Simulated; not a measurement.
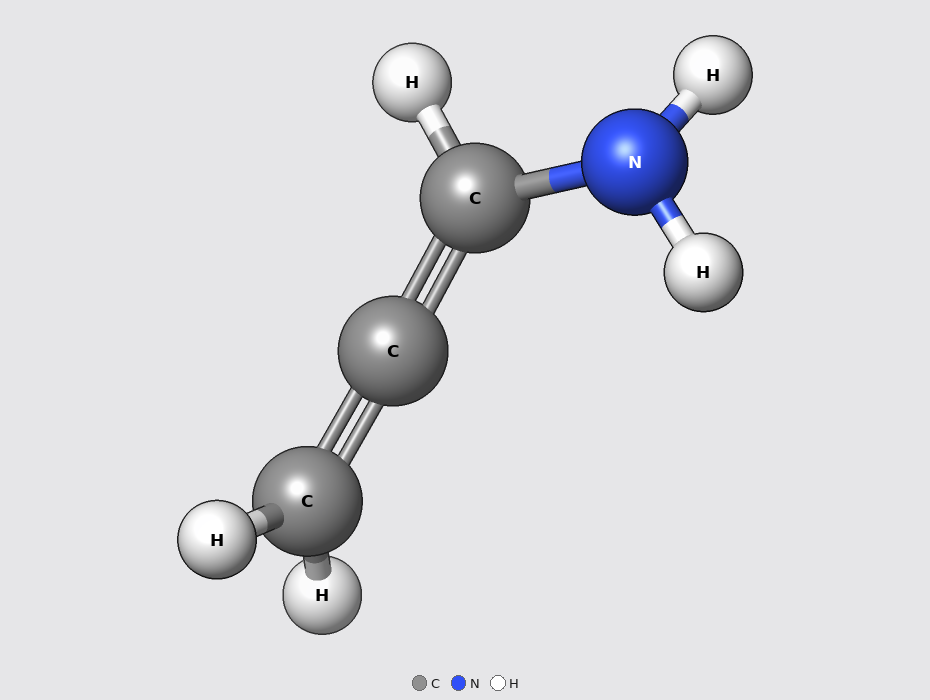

The geometry was computed by an optimisation with PBE0-D4/def2-TZVP. No frequency run is at hand to confirm it as a minimum. Properties computed with RKS PBE0-D4/def2-TZVP.

Computed properties:

The species is C3H5N (`C=C=CN`).
- dipole moment: 1.41 D
- dispersion correction: −10.4 kJ/mol

Run time: the PBE0-D4/def2-TZVP relaxation behind this (9 atoms in its input) needed 26 s on 2 threads of Arm Neoverse V2. The host was shared with other jobs. The program was a development build.
